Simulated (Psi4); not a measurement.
Excited-state calculation, with input and output: NO₃ (charge −1)

The run: excited-state calculation of NO₃ (nitrate), charge −1, SMILES O=[N+]([O-])[O-]. Method and program: TDA (B3LYP)/def2-TZVPD, RKS (Psi4 1.11).

The geometry comes from this level: PBE0-D4/def2-TZVPD.

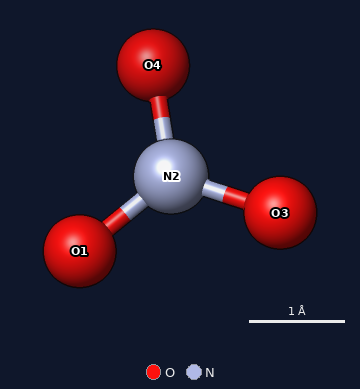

**Figure 1.** The structure as given in the input (ball-and-stick view, seen at a tilt; atoms are numbered from 1 in the order of the input). Bond lengths as drawn: N–O 1.25 Å.

Input (no3.inp)
```python
memory 1.6 GB

molecule {
  -1 1
  O      0.296520     0.524040     1.091530
  N      0.000000     0.000000     0.000000
  O      0.470440    -1.113360    -0.305120
  O     -0.766950     0.589330    -0.786420
  symmetry c1
}

set {
  basis                def2-TZVPD
  puream               true
  scf_type             df
  dft_radial_points    99
  dft_spherical_points 590
  save_jk              true
}

from psi4.driver.procrouting.response.scf_response import tdscf_excitations
e_tot, wfn = energy('b3lyp', return_wfn=True)
states = tdscf_excitations(wfn, states=3, tda=True)
```

Run on 1 thread of Intel Xeon @ 2.70GHz, 189 GiB of memory available, shared host.

Launch command:
```bash
psi4 -i no3.inp -o no3.out -n 1
```

Log
```
Psi4 1.11 release

   => Loading Basis Set <=

    Name: DEF2-TZVPD
    Role: ORBITAL
    Keyword: BASIS

         ---------------------------------------------------------
                                   SCF
                              RKS Reference
                        1 Threads,   1525 MiB Core
         ---------------------------------------------------------

  ==> Geometry <==

    Molecular point group: c1
    Full point group: C1

    Geometry (in Angstrom), charge = -1, multiplicity = 1:

       Center              X                  Y                   Z               Mass
    ------------   -----------------  -----------------  -----------------  -----------------
         O            0.296517419668     0.524037419668     1.091532580332    15.994914619570
         N           -0.000002580332    -0.000002580332     0.000002580332    14.003074004430
         O            0.470437419668    -1.113362580332    -0.305117419668    15.994914619570
         O           -0.766952580332     0.589327419668    -0.786417419668    15.994914619570

  Running in c1 symmetry.

  Rotational constants: A =      0.45215  B =      0.45214  C =      0.22607 [cm^-1]
  Rotational constants: A =  13555.02125  B =  13554.91564  C =   6777.48422 [MHz]
  Nuclear repulsion =  118.372543486432107

  Charge       = -1
  Multiplicity = 1
  Electrons    = 32
  Nalpha       = 16
  Nbeta        = 16

  ==> Algorithm <==

  SCF Algorithm Type is DF.
  DIIS enabled.
  MOM disabled.
  Fractional occupation disabled.
  Guess Type is SAD.
  Energy threshold   = 1.00e-06
  Density threshold  = 1.00e-06
  Integral threshold = 1.00e-12

  ==> Primary Basis <==

  Basis Set: DEF2-TZVPD
    Blend: DEF2-TZVPD
    Number of shells: 55
    Number of basis functions: 157
    Number of Cartesian functions: 181
    Spherical Harmonics?: true
    Max angular momentum: 3

  ==> DFT Potential <==

   => LibXC <=

    Version 7.1.2

   => Composite Functional: B3LYP <=

    B3LYP Hyb-GGA Exchange-Correlation Functional

    Deriv               =              1
    GGA                 =           TRUE
    Meta                =          FALSE

    Exchange Hybrid     =           TRUE
    MP2 Hybrid          =          FALSE

   => Exchange Functionals <=

    0.0800   Slater exchange
    0.7200         Becke 88

   => Exact (HF) Exchange <=

    0.2000               HF

   => Correlation Functionals <=

    0.1900   Vosko, Wilk & Nusair (VWN5_RPA)
    0.8100   Lee, Yang & Parr

   => LibXC Density Thresholds  <==

    XC_HYB_GGA_XC_B3LYP:  1.00E-15

   => Molecular Quadrature <=

    Radial Scheme          =       TREUTLER
    Pruning Scheme         =           NONE
    Nuclear Scheme         =       TREUTLER

    Blocking Scheme        =         OCTREE
    BS radius alpha        =              1
    Pruning alpha          =              1
    Radial Points          =             99
    Spherical Points       =            590
    Total Points           =         228403
    Total Blocks           =           1733
    Max Points             =            256
    Max Functions          =            154
    Weights Tolerance      =       1.00E-15

   => Loading Basis Set <=

    Name: (DEF2-TZVPD AUX)
    Role: JKFIT
    Keyword: DF_BASIS_SCF

  ==> Integral Setup <==

  DFHelper Memory: AOs need 0.062 GiB; user supplied 0.236 GiB.
  SCF_SUBTYPE=INCORE selected. In-core MEM_DF algorithm will be used.
  Using in-core AOs.

  ==> MemDFJK: Density-Fitted J/K Matrices <==

    J tasked:                   Yes
    K tasked:                   Yes
    wK tasked:                   No
    Memory [MiB]:               241
    Algorithm:                 Core
    Schwarz Cutoff:           1E-12
    Mask sparsity (%):       0.3651
    Fitting Condition:        1E-10

   => Auxiliary Basis Set <=

  Basis Set: (DEF2-TZVPD AUX)
    Blend: DEF2-UNIVERSAL-JKFIT
    Number of shells: 100
    Number of basis functions: 308
    Number of Cartesian functions: 372
    Spherical Harmonics?: true
    Max angular momentum: 4

  Cached 100.0% of DFT collocation blocks in 0.881 [GiB].

  Minimum eigenvalue in the overlap matrix is 9.8577652089E-05.
  Reciprocal condition number of the overlap matrix is 1.0955072829E-05.
    Using symmetric orthogonalization.

  ==> Pre-Iterations <==

  SCF Guess: Superposition of Atomic Densities via on-the-fly atomic UHF (no occupation information).

   -------------------------
    Irrep   Nso     Nmo
   -------------------------
     A        157     157
   -------------------------
    Total     157     157
   -------------------------

  ==> Iterations <==

                           Total Energy        Delta E     RMS |[F,P]|

   @DF-RKS iter SAD:  -280.10620435592494   -2.80106e+02   0.00000e+00
   @DF-RKS iter   1:  -280.20467827363098   -9.84739e-02   5.93347e-03 ADIIS/DIIS
   @DF-RKS iter   2:  -279.75806248174121    4.46616e-01   9.35086e-03 ADIIS/DIIS
   @DF-RKS iter   3:  -280.48858132053630   -7.30519e-01   6.68062e-04 ADIIS/DIIS
   @DF-RKS iter   4:  -280.49113960130290   -2.55828e-03   3.50474e-04 ADIIS/DIIS
   @DF-RKS iter   5:  -280.49234403619636   -1.20443e-03   2.98349e-05 DIIS
   @DF-RKS iter   6:  -280.49235162311135   -7.58691e-06   4.65743e-06 DIIS
   @DF-RKS iter   7:  -280.49235183486223   -2.11751e-07   3.10071e-07 DIIS
  Energy and wave function converged.

  ==> Post-Iterations <==

   Electrons on quadrature grid:
      Ntotal   =   32.0000000628 ; deviation = 6.275e-08

    Orbital Energies [Eh]
    ---------------------

    Doubly Occupied:

       1A    -18.922016     2A    -18.922008     3A    -18.921994
       4A    -14.360458     5A     -1.033168     6A     -0.813827
       7A     -0.813823     8A     -0.390835     9A     -0.333860
      10A     -0.305869    11A     -0.305866    12A     -0.114063
      13A     -0.114060    14A     -0.093549    15A     -0.093545
      16A     -0.040284

    Virtual:

      17A      0.167264    18A      0.178549    19A      0.186249
      20A      0.186250    21A      0.237959    22A      0.241943
      23A      0.241943    24A      0.251672    25A      0.251673
      26A      0.254850    27A      0.295018    28A      0.384493
      29A      0.384493    30A      0.385902    31A      0.419518
      32A      0.515857    33A      0.515857    34A      0.541046
      35A      0.553025    36A      0.553026    37A      0.582841
      38A      0.582842    39A      0.601643    40A      0.601644
      41A      0.627194    42A      0.637980    43A      0.637982
      44A      0.652046    45A      0.664125    46A      0.678421
      47A      0.686887    48A      0.686888    49A      0.733627
      50A      0.768766    51A      0.788220    52A      0.788221
      53A      0.807317    54A      0.812385    55A      0.812385
      56A      0.888208    57A      0.888209    58A      1.039664
      59A      1.102442    60A      1.130231    61A      1.130231
      62A      1.203094    63A      1.203096    64A      1.214939
      65A      1.214940    66A      1.240065    67A      1.421630
      68A      1.421631    69A      1.436548    70A      1.475978
      71A      1.475979    72A      1.658769    73A      1.700634
      74A      1.700635    75A      1.913399    76A      1.913400
      77A      1.951150    78A      1.993250    79A      2.011807
      80A      2.011812    81A      2.099333    82A      2.166253
      83A      2.425753    84A      2.428542    85A      2.428544
      86A      2.452866    87A      2.498200    88A      2.498203
      89A      2.718242    90A      2.764157    91A      2.764160
      92A      3.103573    93A      3.103576    94A      3.126009
      95A      3.144165    96A      3.282663    97A      3.282665
      98A      3.496705    99A      3.496707   100A      3.586618
     101A      3.644686   102A      3.644692   103A      3.961842
     104A      3.961843   105A      4.201664   106A      4.201668
     107A      4.241878   108A      4.394107   109A      4.483157
     110A      4.820747   111A      4.820748   112A      4.866355
     113A      4.869417   114A      4.869417   115A      5.256121
     116A      5.256122   117A      5.320684   118A      5.355958
     119A      5.355963   120A      5.357149   121A      5.370915
     122A      5.421598   123A      5.421603   124A      5.462703
     125A      5.701972   126A      5.701977   127A      5.717508
     128A      5.717514   129A      5.892081   130A      6.204710
     131A      6.204719   132A      6.433332   133A      6.558982
     134A      6.558986   135A      6.609704   136A      6.703530
     137A      6.703531   138A      6.706761   139A      6.706768
     140A      6.724775   141A      6.820261   142A      7.071557
     143A      7.071561   144A      7.080513   145A      7.174849
     146A      7.174855   147A      7.429980   148A      7.429986
     149A      7.569965   150A      7.737297   151A      7.788780
     152A      7.878463   153A      7.878471   154A     32.551772
     155A     44.473632   156A     44.473639   157A     44.512961

    Final Occupation by Irrep:
              A
    DOCC [    16 ]
    NA   [    16 ]
    NB   [    16 ]

  @DF-RKS Final Energy:  -280.49235183486223

   => Energetics <=

    Nuclear Repulsion Energy =            118.3725434864321073
    One-Electron Energy =                -627.4847172569312761
    Two-Electron Energy =                 255.2021908557529457
    DFT Exchange-Correlation Energy =     -26.5823689201159823
    Empirical Dispersion Energy =           0.0000000000000000
    VV10 Nonlocal Energy =                  0.0000000000000000
    Total Energy =                       -280.4923518348622338

Computation Completed

Properties will be evaluated at   0.000000,   0.000000,   0.000000 [a0]

Properties computed using the SCF density matrix

 Multipole Moments:

 ------------------------------------------------------------------------------------
     Multipole            Electronic (a.u.)      Nuclear  (a.u.)        Total (a.u.)
 ------------------------------------------------------------------------------------

 L = 1.  Multiply by 2.5417464519 to convert [e a0] to [Debye]
 Dipole X            :         -0.0000337            0.0000000           -0.0000337
 Dipole Y            :          0.0000073            0.0000000            0.0000073
 Dipole Z            :         -0.0000465           -0.0000000           -0.0000465
 Magnitude           :                                                    0.0000579

 ------------------------------------------------------------------------------------

	total time  =         11 seconds =       0.18 minutes

******************************************************************************************
**********                               WARNING                                **********
**********       The names of excited state variables changed between 1.5       **********
**********     and 1.6. For a quick solution, remove the symmetry specifier     **********
**********   from the variable name. For full details, see 'Notes on Psivars'   **********
**********                        in the documentation.                         **********
******************************************************************************************

         ---------------------------------------------------------
                         TDSCF excitation energies
         ---------------------------------------------------------

  ==> Options <==

     Residual threshold  : 1.0000e-04
     Initial guess       : denominators
     Reference           : RHF
     Solver type         : TDA (Davidson)

  ==> Requested Excitations <==

      3 singlet states with A symmetry

  ==> Seeking the lowest 3 singlet states with A symmetry

                         Generalized Davidson Solver

  ==> Options <==

    Max number of iterations        = 60
    Eigenvector tolerance           = 1.0000e-04
    Max number of expansion vectors = 600

  => Iterations <=
                           Max[D[value]]     Max[|R|]   # vectors
  DavidsonSolver iter   1:   1.97485e-01  3.26507e-02     12
  DavidsonSolver iter   2:   1.27563e-03  8.33207e-03     15
  DavidsonSolver iter   3:   3.83877e-05  9.57151e-04     18
  DavidsonSolver iter   4:   1.62185e-06  2.34484e-04     21
  DavidsonSolver iter   5:   2.62384e-08  6.77728e-05     22      Converged

******************************************************************************************
**********                               WARNING                                **********
**********  Length-gauge rotatory strengths are **NOT** gauge-origin invariant  **********
******************************************************************************************

                                    Excitation Energy         Total Energy        Oscillator Strength             Rotatory Strength
     #   Sym: GS->ES (Trans)        au              eV              au          au (length)    au (velocity)    au (length)    au (velocity)
    ---- -------------------- --------------- --------------- --------------- --------------- --------------- --------------- ---------------
     1        A->A (1 A)       0.14454         3.93310        -280.34781       0.0000          0.0000          0.0000          0.0000
     2        A->A (1 A)       0.18645         5.07351        -280.30590       0.0000          0.0000          0.0000          0.0000
     3        A->A (1 A)       0.19654         5.34805        -280.29581       0.0000          0.0004         -0.0000          0.0000

Contributing excitations
Only contributions with abs(coeff) > 1.00e-01 will be printed:

Excited State    1 (1 A):   0.14454 au   315.23 nm f = 0.0000
  Sums of squares: Xssq =  1.000000e+00
     16a  ->  17a     0.987191 (97.455%)
     16a  ->  21a     0.157236 ( 2.472%)

Excited State    2 (1 A):   0.18645 au   244.38 nm f = 0.0000
  Sums of squares: Xssq =  1.000000e+00
     16a  ->  18a    -0.993396 (98.684%)

Excited State    3 (1 A):   0.19654 au   231.83 nm f = 0.0000
  Sums of squares: Xssq =  1.000000e+00
     15a  ->  17a    -0.125916 ( 1.585%)
     16a  ->  19a     0.879781 (77.401%)
     16a  ->  20a     0.443391 (19.660%)

******************************************************************************************
**********                               WARNING                                **********
**********       The names of excited state variables changed between 1.5       **********
**********     and 1.6. For a quick solution, remove the symmetry specifier     **********
**********   from the variable name. For full details, see 'Notes on Psivars'   **********
**********                        in the documentation.                         **********
******************************************************************************************

    Psi4 run time: 0:00:38.07
```

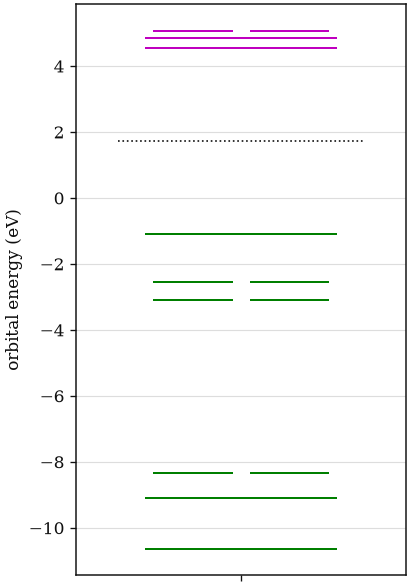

**Figure 2.** Orbital energies near the frontier; the dotted line parts filled from empty levels, and levels within 0.02 eV of each other stand side by side. Highest filled −1.10 eV, lowest empty 4.55 eV, 5.65 eV apart.

Results in brief

- outcome: converged
- total energy: −280.492352 hartree
- basis functions: 157
- HOMO: −1.10 eV
- LUMO: 4.55 eV
- lowest excitation: 3.93 eV
- wall time: 40 s
- peak memory: 1.2 GiB
